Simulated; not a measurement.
```sh
dft run in.yaml --threads 2 --pin off --events-out ev --progress --plain --max-ram 4352MiB
```

```yaml
crystal:
  periodic: [false, false, false]
  atoms:
    - {symbol: Al, position_ang: [-0.852072, -0.147273, -0.450949]}
    - {symbol: B, position_ang: [1.627929, -0.220200, -0.092158]}
    - {symbol: S, position_ang: [0.477962, 0.293300, 1.390007]}
    - {symbol: H, position_ang: [-1.928449, -1.174282, 0.069147]}
    - {symbol: H, position_ang: [-0.942361, 0.972995, -1.554507]}
    - {symbol: H, position_ang: [1.027629, 1.504060, 1.578820]}
    - {symbol: H, position_ang: [0.763141, -0.948241, -0.795013]}
basis:
  gaussian: {orbitals: def2-TZVPP}
correlation: {method: ccsd_t}
```

Work out the structure from the coordinates.

Formula AlBH₄S. The point group is C1. Coordination, clear cases only: 1 B bent; 1 S trigonal pyramidal.

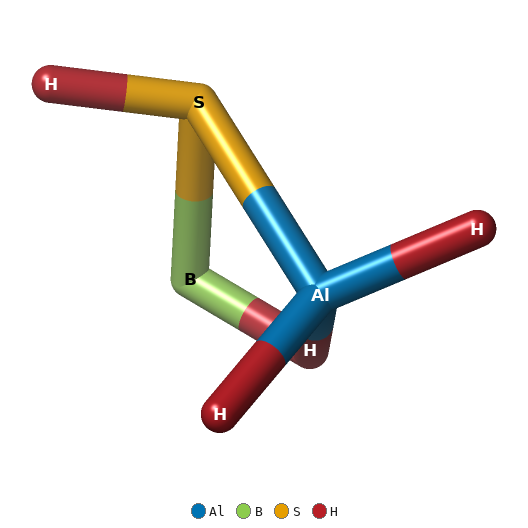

Timing: the CCSD(T)/def2-TZVPP run behind this (7 atoms in its input) took 20 s on 2 threads of Arm Neoverse V1. The host was shared with other jobs. The program was a development build.
